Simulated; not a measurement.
The compound is MoCl2 (1T sheet).

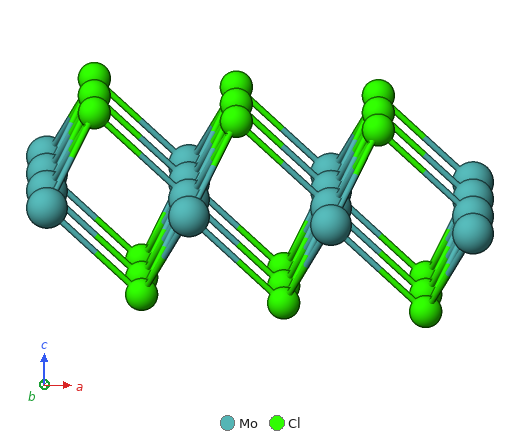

The structure (molybdenum teal, chlorine green). 3×3×1 cells are drawn. Some periodic images of atoms are drawn too.

The cell holds 3 atoms: 1 Mo and 2 Cl. Its edges and angles: a = 3.178 Å, b = 3.178 Å, c = 30.112 Å, α = 90.0°, β = 90.0°, γ = 120.0°. Vacuum lies along c.

```xyz
3
Lattice="0.0000 2.2475 2.2475 2.2475 -2.2475 0.0000 17.3850 17.3850 -17.3850" Properties=species:S:1:pos:R:3
Mo    5.5298    5.5298   -5.5298
Cl    8.0012    5.7537   -5.7537
Cl    5.3059    5.3059   -3.0585
```

The structure was relaxed with PBE. The structure was generated from a model, not taken from a measurement. The runs that relaxed it are not among those shown. The program's search for lower electronic states was switched off, so nothing shows that the state found is the lowest. PAW set soft_2, made with PBE.

A constrained-RPA run (non-magnetic PBE; Mo t2g + anion p, bands v8 to c1, 6×6×1 mesh, medium accuracy) builds 9 functions on bands 9.5 eV wide, with 16.0 electrons in the window. The bare on-site interaction is 12.0 eV and the bare J 0.46 eV.

**Question.** What U and J survive the screening?

On the Mo t2g shell, U = 3.45 eV (29 % of the bare value), U′ = 2.77 eV, J = 0.31 eV.

The parent state is non-magnetic and the interaction static (zero frequency); U depends on the window and the orbitals, so it belongs to this model alone. A window that holds the anion p bands defines a model with explicit ligands; its U belongs to that model and is not the U of DFT+U.

The run (SCF and constrained RPA, PBE, MoCl2, 3 atoms, k-mesh 12×12×1, cutoff 420 eV, screening k-mesh 6×6×1) took 1.8 min on 8 threads of Arm Neoverse V2, shared host.

[Paths, hosts, dates, memory and timing lines, banners, echoed tables and standing remarks are left out of the program output.]

[Logs are printed without paths, hosts, clocks, repeated set-up lines and the standing remarks that a program may print on its own settings, such as how far it seeks lower states.]

[Runs of the session that timed out or met a known fault of the program may be left out.]

[Hosts, paths, dates, database ids (printed as entryN), source tags and the programs' standing remarks are cut or masked in the printed files.]
